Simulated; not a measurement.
# Br3F (element-swapped structure): how the settings move a single-point run, part 2 of 2

Question: which choices in the input matter for Br3F (element-swapped structure)?

Reference level DFT PBE, plane waves, PAW, scalar-relativistic, collinear spin. Earlier steps stand in the parts before.

## 4. Changed: symmetry.detect false, occupations.method methfessel_paxton, occupations.width 0.025

input.yaml reads:

```yaml
crystal:
  lattice:
    - [3.78122339, 6.44783363, -0.09343069]
    - [-3.73963217, 6.423821, -0.18643423]
    - [0.05147636, -0.08943342, 4.12849972]
  atoms:
    - { symbol: F, position: [0.320472, 0.32734, 0.219448] }
    - { symbol: F, position: [0.666778, 0.662188, 0.722511] }
    - { symbol: Br, position: [0.3661, 0.891646, 0.256316], spin: 0.3 }
    - { symbol: Br, position: [0.076708, 0.289811, 0.710293] }
    - { symbol: Br, position: [0.729943, 0.354459, 0.26376] }
    - { symbol: Br, position: [0.622331, 0.119531, 0.760323], spin: 0.3 }
    - { symbol: Br, position: [0.912643, 0.677245, 0.260186], spin: 0.4 }
    - { symbol: Br, position: [0.275791, 0.613313, 0.757124], spin: 0.5 }
  symmetry: { detect: false }
kpoints:
  mp_grid: { grid: [3, 3, 5], shift: [0.5, 0.5, 0.0] }
magnetization:
  spin_polarized: true
scf:
  occupations: { method: methfessel_paxton, width: 0.025 }
hamiltonian:
  pseudopotentials: { kind: paw }
  xc: pbe
basis:
  ecutwfc: 420
output:
  forces: true
  stress: true
  eigenvalues: true
```

On the command line:

```bash
> dft run input.yaml --threads 1 --pin off --max-ram 2560MiB --backend cpu --events-out ev --progress --plain --runs-dir out
```

Standard output, shortened:

```text
Warning: RAYON_NUM_THREADS=1 ignored (pool sized by the plan → 1); use --threads N
[...]
Pseudopotentials: kind: paw
Pseudopotential: F, paw, valence charge 7, recommended cutoff 420 eV (normal), F.paw
Pseudopotential: Br, paw, valence charge 7, recommended cutoff 420 eV (normal), Br.paw
Functional definition: PBE
[...]
Crystal: 8 atoms, lattice volume = 199.704 Å³
[...]
  atom   5  Br     0.60687865    -0.25742423    -0.17604624
  atom   6  Br     0.10395486     0.53805368     0.33704174
  atom   7  Br     0.05095625     0.19113798    -0.00759139
  atom   8  Br    -0.61052353     0.22815722     0.17258665
[...]
--- Stress (GPa, compression-positive) ---
       -1.652880       0.607589       0.820222
        0.607589      -3.270931      -1.351574
        0.820222      -1.351574      -2.878221
  P = ⅓ Tr σ = -2.6007 GPa (-26.007 kbar)
--- Band table (eV; the first three rows and the last of 46) ---
[...]
```

Wall time 96 s (1 thread of AMD EPYC 7R43 (Zen 3), shared host); peak memory 0.6 GiB.

Changing the use of symmetry and smearing leaves the energy as it was (0.0 meV/atom). Cost: 47 SCF cycles against 58.

## 5. Changing settings: mp_grid.grid [1, 1, 2]

input.yaml reads:

```yaml
crystal:
  lattice:
    - [3.78122339, 6.44783363, -0.09343069]
    - [-3.73963217, 6.423821, -0.18643423]
    - [0.05147636, -0.08943342, 4.12849972]
  atoms:
    - { symbol: F, position: [0.320472, 0.32734, 0.219448] }
    - { symbol: F, position: [0.666778, 0.662188, 0.722511] }
    - { symbol: Br, position: [0.3661, 0.891646, 0.256316], spin: 0.3 }
    - { symbol: Br, position: [0.076708, 0.289811, 0.710293] }
    - { symbol: Br, position: [0.729943, 0.354459, 0.26376] }
    - { symbol: Br, position: [0.622331, 0.119531, 0.760323], spin: 0.3 }
    - { symbol: Br, position: [0.912643, 0.677245, 0.260186], spin: 0.4 }
    - { symbol: Br, position: [0.275791, 0.613313, 0.757124], spin: 0.5 }
kpoints:
  mp_grid: { grid: [1, 1, 2], shift: [0.5, 0.5, 0.0] }
magnetization:
  spin_polarized: true
scf:
  occupations: { method: cold, width: 0.0211 }
hamiltonian:
  pseudopotentials: { kind: paw }
  xc: pbe
basis:
  ecutwfc: 420
output:
  forces: true
  stress: true
  eigenvalues: true
```

On the command line:

```bash
> dft run input.yaml --threads 1 --pin off --max-ram 2560MiB --backend cpu --events-out ev --progress --plain --runs-dir out
```

Standard output:

```text
Warning: RAYON_NUM_THREADS=1 ignored (pool sized by the plan → 1); use --threads N
[... 9 set-up lines as earlier in the session ...]
Crystal: 8 atoms, lattice volume = 199.704 Å³
Basis set: ecut = 420 eV, 3887 PW (Γ), exchange–correlation on 100×100×60 points (8 copies of the dense FFT grid, shifted against one another)
Bands: 37, of which v1, the nominal top of the filled ones, is band 28 counted from 1 (27 counted from 0)
[... 2 set-up lines as earlier in the session ...]
Magnetic group: BNS 1.1 (UNI 1), of the structure as read, at distance tolerance 5.8e-5 Å
k-points: 2
[... 5 set-up lines as earlier in the session ...]
Starting moments: Σ|m| = 1.5 μB on 4 of 8 sites
[... 2 set-up lines as earlier in the session ...]
SCF iter   1: F=—  HF=-18307.035842 eV  |F-HF|=—  |Δ(HF+E_count)|=         —  Δρ=3.32e-2 (↑2.51e-2 ↓3.32e-2)  dr2=6.67e0  dr2_m=1.46e-1  M=2.002 μB ∫|m|=2.026 μB  β_m=0.30  ethr=3.10e-3  ⟨swp⟩=9.8  Hψ=738  notcnv=0
preconditioner: auto → Kerker (q_TF=auto, 2.207 Å⁻¹)  [metal: Δε(μ)=0.036 eV  Ē_g=9.613 eV  σ=0.021 eV  W_gap=0.46  n_scr=32 (ndim 8)  ℏωp=18.9 eV  f_vac=0.027  D(μ)=35.10/eV (n_scr^D=610)]
spin=Collinear: Kerker preconditioning applied to the charge; magnetization (m = ρ↑ − ρ↓) channel mixes plain (no charge-response kernel on spin).
SCF iter   2: F=—  HF=-18306.971909 eV  |F-HF|=—  |Δ(HF+E_count)|=   6.39e-2  S|Δr|=    0.00e0  Δρ=2.30e-2 (↑2.30e-2 ↓1.82e-2)  dr2=3.09e0  dr2_m=7.75e-2  M=2.184 μB ∫|m|=2.200 μB  β_m=0.30  ethr=3.10e-3  ⟨swp⟩=2.0  Hψ=315  notcnv=0  defer=13
SCF iter   3: F=—  HF=-18306.681654 eV  |F-HF|=—  |Δ(HF+E_count)|=   2.90e-1  S|Δr|=    0.00e0  Δρ=1.29e-2 (↑1.29e-2 ↓1.13e-2)  dr2=5.11e-1  dr2_m=1.78e-1  M=3.000 μB ∫|m|=3.016 μB  β_m=1.00  ethr=3.10e-3  ⟨swp⟩=2.0  Hψ=151  notcnv=0  defer=13
SCF iter   4: F=—  HF=-18306.761477 eV  |F-HF|=—  |Δ(HF+E_count)|=   7.98e-2  S|Δr|=    0.00e0  Δρ=8.58e-3 (↑6.93e-3 ↓8.58e-3)  dr2=5.17e-1  dr2_m=1.57e-2  M=3.032 μB ∫|m|=3.076 μB  β_m=0.30  ethr=9.12e-4  ⟨swp⟩=2.5  Hψ=284  notcnv=0  defer=16
SCF iter   5: F=—  HF=-18306.755536 eV  |F-HF|=—  |Δ(HF+E_count)|=   5.94e-3  S|Δr|=    0.00e0  Δρ=9.31e-3 (↑4.76e-3 ↓9.31e-3)  dr2=3.71e-1  dr2_m=3.23e-2  M=3.234 μB ∫|m|=3.277 μB  β_m=0.30  ethr=9.12e-4  ⟨swp⟩=1.2  Hψ=135  notcnv=0  defer=16
SCF iter   6: F=—  HF=-18306.741004 eV  |F-HF|=—  |Δ(HF+E_count)|=   1.45e-2  S|Δr|=    0.00e0  Δρ=3.51e-3 (↑3.37e-3 ↓3.51e-3)  dr2=4.09e-2  dr2_m=1.74e-2  M=3.366 μB ∫|m|=3.411 μB  β_m=1.00  ethr=6.63e-4  ⟨swp⟩=2.0  Hψ=142  notcnv=0  defer=16
SCF iter   7: F=—  HF=-18306.761407 eV  |F-HF|=—  |Δ(HF+E_count)|=   2.04e-2  S|Δr|=    0.00e0  Δρ=5.28e-3 (↑4.84e-3 ↓5.28e-3)  dr2=6.13e-2  dr2_m=3.22e-2  M=3.994 μB ∫|m|=4.050 μB  β_m=1.00  ethr=7.30e-5  ⟨swp⟩=2.8  Hψ=255  notcnv=0  defer=16
SCF iter   8: F=—  HF=-18306.794609 eV  |F-HF|=—  |Δ(HF+E_count)|=   3.32e-2  S|Δr|=  5.58e-10  Δρ=2.76e-3 (↑2.20e-3 ↓2.76e-3)  dr2=4.90e-2  dr2_m=1.89e-3  M=4.000 μB ∫|m|=4.080 μB  β_m=0.30  ethr=7.30e-5  ⟨swp⟩=2.0  Hψ=246  notcnv=0  defer=16
SCF iter   9: F=—  HF=-18306.789074 eV  |F-HF|=—  |Δ(HF+E_count)|=   5.54e-3  S|Δr|=   1.09e-6  Δρ=1.22e-3 (↑1.22e-3 ↓1.22e-3)  dr2=1.81e-2  dr2_m=9.81e-4  M=4.000 μB ∫|m|=4.080 μB  β_m=0.30  ethr=7.30e-5  ⟨swp⟩=2.2  Hψ=196  notcnv=0  defer=16
Mixer restart at iter 9: flushing history
spin-set hold released at iteration 9 (site moments contracting): the magnetisation degrees of freedom join the quasi-Newton model from the next iteration; the mixer history was flushed
SCF iter  10: F=—  HF=-18306.789359 eV  |F-HF|=—  |Δ(HF+E_count)|=   2.86e-4  S|Δr|=   8.24e-7  Δρ=8.99e-4 (↑8.28e-4 ↓8.99e-4)  dr2=7.75e-3  dr2_m=8.06e-4  M=4.000 μB ∫|m|=4.083 μB  β_m=0.51  ethr=3.22e-5  ⟨swp⟩=1.2  Hψ=146  notcnv=0  defer=16
SCF iter  11: F=—  HF=-18306.791054 eV  |F-HF|=—  |Δ(HF+E_count)|=   1.69e-3  S|Δr|=   9.02e-8  Δρ=1.29e-3 (↑8.61e-4 ↓1.29e-3)  dr2=1.14e-2  dr2_m=6.56e-4  M=4.000 μB ∫|m|=4.087 μB  β_m=0.57  ethr=1.38e-5  ⟨swp⟩=2.8  Hψ=237  notcnv=0  defer=16
SCF iter  12: F=—  HF=-18306.791536 eV  |F-HF|=—  |Δ(HF+E_count)|=   4.82e-4  S|Δr|=   2.74e-7  Δρ=1.38e-3 (↑7.25e-4 ↓1.38e-3)  dr2=1.10e-2  dr2_m=3.89e-4  M=4.000 μB ∫|m|=4.090 μB  β_m=0.49  ethr=1.38e-5  ⟨swp⟩=2.2  Hψ=229  notcnv=0  defer=16
SCF iter  13: F=—  HF=-18306.790971 eV  |F-HF|=—  |Δ(HF+E_count)|=   5.65e-4  S|Δr|=   6.09e-8  Δρ=5.14e-4 (↑2.33e-4 ↓5.14e-4)  dr2=2.14e-3  dr2_m=9.00e-5  M=4.000 μB ∫|m|=4.092 μB  β_m=0.65  ethr=1.38e-5  ⟨swp⟩=1.2  Hψ=146  notcnv=0  defer=16
SCF iter  14: F=—  HF=-18306.791110 eV  |F-HF|=—  |Δ(HF+E_count)|=   1.38e-4  S|Δr|=   7.59e-8  Δρ=7.42e-4 (↑3.16e-4 ↓7.42e-4)  dr2=2.14e-3  dr2_m=1.14e-4  M=4.000 μB ∫|m|=4.093 μB  β_m=0.51  ethr=3.82e-6  ⟨swp⟩=2.0  Hψ=234  notcnv=0  defer=16
SCF iter  15: F=—  HF=-18306.790954 eV  |F-HF|=—  |Δ(HF+E_count)|=   1.56e-4  S|Δr|=   2.01e-7  Δρ=1.33e-4 (↑1.33e-4 ↓1.28e-4)  dr2=3.24e-4  dr2_m=5.40e-6  M=4.000 μB ∫|m|=4.093 μB  β_m=0.54  ethr=3.82e-6  ⟨swp⟩=1.2  Hψ=160  notcnv=0  defer=16
SCF iter  16: F=—  HF=-18306.790995 eV  |F-HF|=—  |Δ(HF+E_count)|=   4.17e-5  S|Δr|=   6.02e-8  Δρ=1.22e-4 (↑7.75e-5 ↓1.22e-4)  dr2=6.71e-5  dr2_m=1.40e-5  M=4.000 μB ∫|m|=4.093 μB  β_m=0.77  ethr=5.78e-7  ⟨swp⟩=1.2  Hψ=133  notcnv=0  defer=16
SCF iter  17: F=—  HF=-18306.790870 eV  |F-HF|=—  |Δ(HF+E_count)|=   1.26e-4  S|Δr|=   1.37e-9  Δρ=5.33e-5 (↑2.46e-5 ↓5.33e-5)  dr2=1.49e-5  dr2_m=1.44e-6  M=4.000 μB ∫|m|=4.093 μB  β_m=0.71  ethr=1.20e-7  ⟨swp⟩=2.0  Hψ=219  notcnv=0  defer=16
SCF iter  18: F=—  HF=-18306.790871 eV  |F-HF|=—  |Δ(HF+E_count)|=   1.26e-6  S|Δr|=   1.45e-8  Δρ=1.69e-5 (↑1.63e-5 ↓1.69e-5)  dr2=3.59e-6  dr2_m=1.59e-7  M=4.000 μB ∫|m|=4.093 μB  β_m=0.67  ethr=2.66e-8  ⟨swp⟩=2.0  Hψ=240  notcnv=0  defer=16
SCF iter  19: F=—  HF=-18306.790871 eV  |F-HF|=—  |Δ(HF+E_count)|=   2.37e-7  S|Δr|=  9.65e-12  Δρ=1.04e-5 (↑6.91e-6 ↓1.04e-5)  dr2=7.86e-7  dr2_m=8.04e-8  M=4.000 μB ∫|m|=4.093 μB  β_m=0.79  ethr=6.42e-9  ⟨swp⟩=1.0  Hψ=132  notcnv=0  defer=16
SCF iter  20: F=—  HF=-18306.790871 eV  |F-HF|=—  |Δ(HF+E_count)|=   2.13e-7  S|Δr|=   2.87e-9  Δρ=6.09e-6 (↑6.09e-6 ↓5.75e-6)  dr2=3.82e-7  dr2_m=1.56e-8  M=4.000 μB ∫|m|=4.093 μB  β_m=0.83  ethr=1.40e-9  ⟨swp⟩=1.5  Hψ=192  notcnv=0  defer=16
SCF iter  21: F=—  HF=-18306.790872 eV  |F-HF|=—  |Δ(HF+E_count)|=   9.00e-8  S|Δr|=  9.35e-10  Δρ=5.24e-6 (↑2.46e-6 ↓5.24e-6)  dr2=1.46e-7  dr2_m=5.32e-9  M=4.000 μB ∫|m|=4.093 μB  β_m=0.71  ethr=6.82e-10  ⟨swp⟩=3.0  Hψ=271  notcnv=0  defer=16
SCF iter  22: F=-18306.790872 eV  HF=-18306.790872 eV  |F-HF|=3.21e-8  |Δ(HF+E_count)|=   3.81e-9  S|Δr|=  4.27e-10  Δρ=2.08e-6 (↑1.51e-6 ↓2.08e-6)  dr2=4.25e-8  dr2_m=1.14e-9  M=4.000 μB ∫|m|=4.093 μB  ethr=1.79e-10  ⟨swp⟩=11.0  Hψ=563  notcnv=0
SCF 1 converged in 22 iterations: F = -18306.790872 eV  dr2 = 4.25e-8
this state was not tested for a lower state beside it, because cold or Methfessel-Paxton smearing, or corrected tetrahedra, fill the levels in a way that the test cannot read (fill_not_monotonic; see scf.lower_state_search)
SCF converged after 22 iterations
Magnetization: 4.0000 μB (30.0000 up, 26.0000 down)
Absolute magnetization: 4.0673 μB (∫|ρ↑−ρ↓|, with the PAW one-centre terms)
Spin contamination: 0.0208 ħ² per cell (⟨S²⟩ above its minimum at these occupations)
Per-site moments (μB) at R_I (Å): [(0.34625403655380677, 1.1348920679903531), (0.3169562102942045, 1.1246958012394035), (0.4128623601320999, 1.1679324324750515), (0.4930998658727705, 1.171808779229265), (0.4023953137352266, 1.1369625310929388), (0.3384709424752746, 1.1348920679903531), (0.5534498884521758, 1.1246958012394035), (0.5849129465073136, 1.163460952640933)]
Free energy (F): -18306.790872 eV
F+E_penalty+E_count: -18306.790872 eV  (lagrangian_ev)
Harris-Foulkes:  -18306.790872 eV  (|F-HF|=3.21e-8)
Internal energy: -18306.790872 eV  (E = F + TS)
E sigma→0 (E₀):  -18306.790872 eV
Fermi energy:    2.317900 eV
Step filling:    the computed levels leave a gap of 0.1696 eV = 8.0 smearing widths at the electron count; against every level under it full and every level over it empty, smearing changes F+E_penalty+E_count by +1.73e-9 meV and its σ→0 estimate by -1.96e-7 meV
--- Per-component energies (eV) ---
  E_band       = -189.825280
  E_kinetic    = 1186.129401
  E_local      = -2665.689375  (includes V_loc(G=0)·N_el)
  E_nonlocal   = 566.581909
  E_hartree    = 862.991301
  E_xc         = -1726.624646
  E_vxc        = -800.809469  (∫ρ·V_xc dr)
  E_paw        = -13881.410768  (= ΣΔE_a)
  E_vpaw       = -202.027710  (= ΣTr[D̂ρ^β])
  E_aug_tail   = 0.004041  (compensation charges beyond the density's cutoff)
  E_ewald      = -2648.772734
  E_smearing   = 0.000000  (= −TS)
  E_closure    = -0.000000  (closes the sum)
  E_count      = -0.000000  (occupations off the electron count; not in F)
  Σ components = -18306.790872   (vs F -18306.790872, Δ=0.00e0)
--- Forces (eV/Å), atoms counted from 1 ---
  atom   1  F     -0.00480976     0.32017448    -0.14566952
  atom   2  F      0.04307927    -0.06901800     0.03206235
  atom   3  Br    -0.18092711    -0.28503830    -0.10127960
  atom   4  Br     0.13400747    -0.33874130    -0.08738597
  atom   5  Br     0.70753790    -0.07150607    -0.10459965
  atom   6  Br     0.34854073     0.31763888     0.34975794
  atom   7  Br    -0.26116190     0.07278772    -0.03256379
  atom   8  Br    -0.78624244     0.05370249     0.08968512
  max |Σ_I F_I| component: 2.42e-5 eV/Å
--- Stress (GPa, compression-positive) ---
        1.703806       0.373412       0.662160
        0.373412      -5.616701      -1.925238
        0.662160      -1.925238      -2.187960
  P = ⅓ Tr σ = -2.0336 GPa (-20.336 kbar)
--- Band table (eV) ---
  k-point 0 ↑: bands = ["-18.1865", "-18.1582", "-12.6394", "-12.3406", "-12.0518", "-11.4703", "-11.3197", "-11.2629", "-1.6034", "-1.3742", "-0.8292", "-0.6868", "-0.5425", "-0.3053", "-0.1504", "-0.0141", "0.1227", "0.3318", "0.4503", "0.6020", "0.9429", "0.9800", "1.2435", "1.3742", "1.4466", "1.7016", "1.8303", "2.0021", "2.0831", "2.1819", "2.4682", "2.7273", "9.7824", "10.4038", "10.7375", "11.0793", "11.2121"]
  k-point 1 ↑: bands = ["-18.1613", "-18.1342", "-12.2575", "-11.9897", "-11.7445", "-11.7016", "-11.5979", "-11.5627", "-1.8071", "-1.6436", "-1.4445", "-1.2666", "-1.1668", "-1.0501", "-0.6303", "-0.4523", "-0.0338", "0.0384", "0.3172", "0.4683", "1.0039", "1.3238", "1.6113", "1.6526", "1.6918", "1.8401", "2.0075", "2.0742", "2.1930", "2.2088", "2.5391", "2.7631", "10.4714", "10.5054", "11.7157", "11.7859", "12.2329"]
  k-point 0 ↓: bands = ["-17.6331", "-17.5570", "-12.2055", "-11.7716", "-11.5889", "-10.8950", "-10.8552", "-10.7514", "-1.2975", "-0.9966", "-0.3452", "-0.1419", "-0.0923", "0.1248", "0.2569", "0.3861", "0.6297", "0.7640", "0.8847", "1.1440", "1.4301", "1.4705", "1.8024", "1.8938", "1.9877", "2.2040", "2.3882", "2.6642", "2.7360", "2.7652", "2.8887", "3.0979", "9.9526", "10.6616", "11.0009", "11.3539", "11.4943"]
  k-point 1 ↓: bands = ["-17.6068", "-17.5299", "-11.8054", "-11.4492", "-11.2630", "-11.1594", "-11.0891", "-11.0779", "-1.4278", "-1.2223", "-0.9869", "-0.8308", "-0.6144", "-0.5289", "-0.2198", "-0.0349", "0.4093", "0.4632", "0.7826", "0.9987", "1.4115", "1.7596", "2.0302", "2.0507", "2.0805", "2.2186", "2.6880", "2.7778", "2.8770", "2.9286", "3.0539", "3.1280", "10.6687", "10.6976", "11.9213", "12.0095", "12.4771"]
```

It took 3.6 s on 1 thread of AMD EPYC 7R43 (Zen 3), shared host; peak memory 0.44 GiB.

Changing the k-point mesh moves the energy by -15.0 meV/atom, and the pressure goes from -2.6 to -2.0 GPa, the absolute moment goes from 2.06 to 4.07 μB and the largest force goes from 0.68 to 0.79 eV/Å. The energy is not variational in the mesh, so the sign tells nothing. The moments differ too, so a change of magnetic state is mixed in. Cost: 22 SCF cycles against 58, 3.6 s against 2.2 min. The variant is not converged in its settings.

## 6. Side by side

The summary covers parts 1 to 2.

| run | ending | energy change | pressure (GPa) | abs. moment (μB) | force (eV/Å) | cycles | time |
| --- | --- | --- | --- | --- | --- | --- | --- |
| reference | converged | 0 | -2.6 | 2.06 | 0.68 | 58 | 2.2 min |
| 1: occupations.method methfessel_paxton, occupations.width 0.3, scf.algorithm density_mixing | converged | +0.2 meV/atom (σ→0) | -2.5 | 2.31 | 0.71 | 34 | 66 s |
| 2: symmetry.detect false, occupations.method methfessel_paxton, occupations.width 0.025 | converged | 0.0 meV/atom (σ→0) | -2.6 | 2.03 | 0.68 | 47 | 96 s |
| 3: mp_grid.grid [1, 1, 2] | converged | -15.0 meV/atom | -2.0 | 4.07 | 0.79 | 22 | 3.6 s |

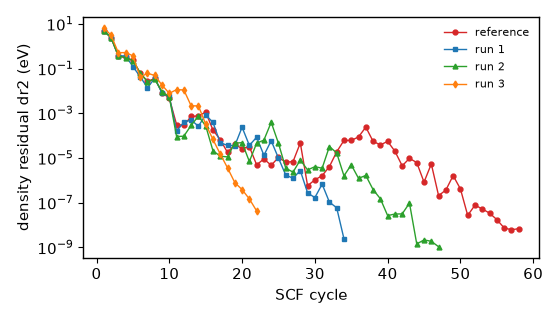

Residual by cycle in the longest SCF loop of each run; runs are numbered as in the table.

Of the variants the dearest is «symmetry.detect false, occupations.method methfessel_paxton, occupations.width 0.025» (96 s), the cheapest «mp_grid.grid [1, 1, 2]» (3.6 s), on a shared host.

Caveats on the reference run: its magnetic state comes from one start and may not be the lowest; the structure is made up and not relaxed.
